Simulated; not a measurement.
**CH₅B₂ (doublet): density, localisation and related maps**

Input

```
crystal:
  periodic: [false, false, false]
  atoms:
    - {symbol: C, position_ang: [-0.124697, 1.397602, 0.693461]}
    - {symbol: B, position_ang: [-3.150161, 1.353548, 0.094534]}
    - {symbol: B, position_ang: [-1.613745, 1.373715, 0.378663]}
    - {symbol: H, position_ang: [-3.566993, 1.257529, -1.021927]}
    - {symbol: H, position_ang: [-3.937493, 1.434022, 0.990914]}
    - {symbol: H, position_ang: [0.390934, 0.473870, 0.408720]}
    - {symbol: H, position_ang: [0.396942, 2.247256, 0.239260]}
    - {symbol: H, position_ang: [-0.020437, 1.501772, 1.782998]}
basis:
  gaussian: {orbitals: def2-TZVPD}
total_charge: 0
magnetization: {spin_polarized: true, initial_magnetization: 1}
hamiltonian: {xc: pbe0}
output: {forces: true, orbitals: {seedname: orbitals}}
```

Command:

```sh
dft run input.yaml --threads 2 --pin off --max-ram 4350MiB --events-out events.jsonl --progress --plain --runs-dir runs
```

Geometry: B3LYP-D3(BJ)/6-311G**.

All numbers below come from isolated molecule in a Gaussian basis; Kohn-Sham density functional theory, functional PBE0.

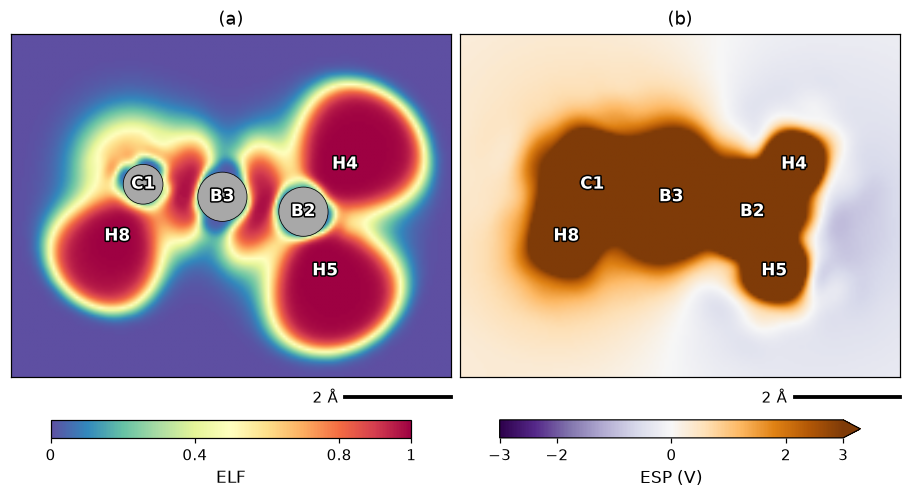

Figure 1. (a) electron localisation function; (b) molecular electrostatic potential on the plane of atoms B3, B2 and H5. Grey discs cover the atomic cores in the ELF map.

What does the map show?

The section cuts through C, B and H sites. C–B (1.52 Å): the ELF peaks at about 1 between the atoms: localised, covalent bonding. B–B (1.56 Å): the ELF peaks at about 1 between the atoms (localised, covalent bonding). C–H (1.10 Å): the ELF climbs to about 1 towards the hydrogen, as it does in any bond to H: a covalent bond by its length. B–H (1.20 Å): the ELF climbs to about 1 towards the hydrogen; an ordinary covalent bond to hydrogen. In this plane, outside the dense part of the molecule, the potential is most negative (−1.0 V) near H4.

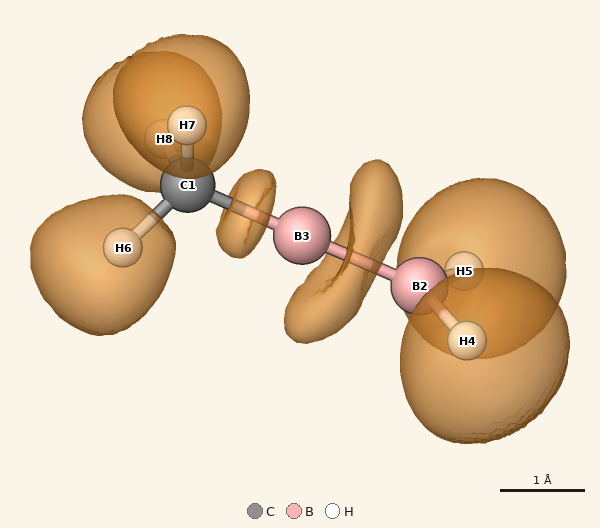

Figure 2. Isosurface of the electron localisation function at 0.85 (orange), seen at an oblique angle. Core shells and regions of very low density are left out.

Identify the bonds, lone pairs and shells in this picture.

The surface consists of one region between bonded B–B atoms (shared pairs), one region between bonded B–C atoms (shared pairs) and five regions around hydrogen nuclei.

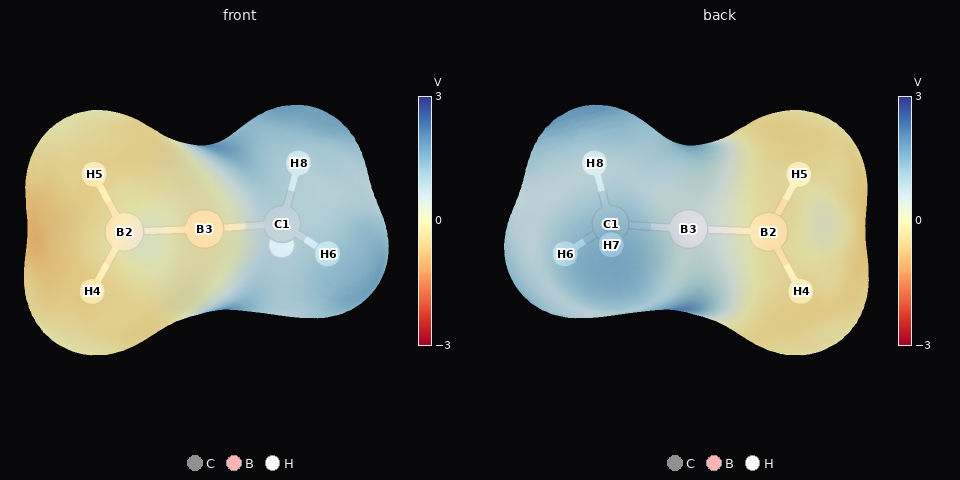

Figure 3. The molecular electrostatic potential painted on the density surface at 0.004 e/bohr³, seen from the front and from behind; the colour scale runs from red (negative) to blue (positive).

Describe the electrostatic potential map.

The most negative region (about −0.9 V, or −21 kcal/mol for a unit charge) lies over H5, the most positive (about +2.1 V, or +48 kcal/mol for a unit charge) over B3.

The run behind this (8 atoms in its input) took 9.6 s of wall time on 2 threads of AMD EPYC (Zen 3). The host was shared, so the time is rough. The program was a development build.
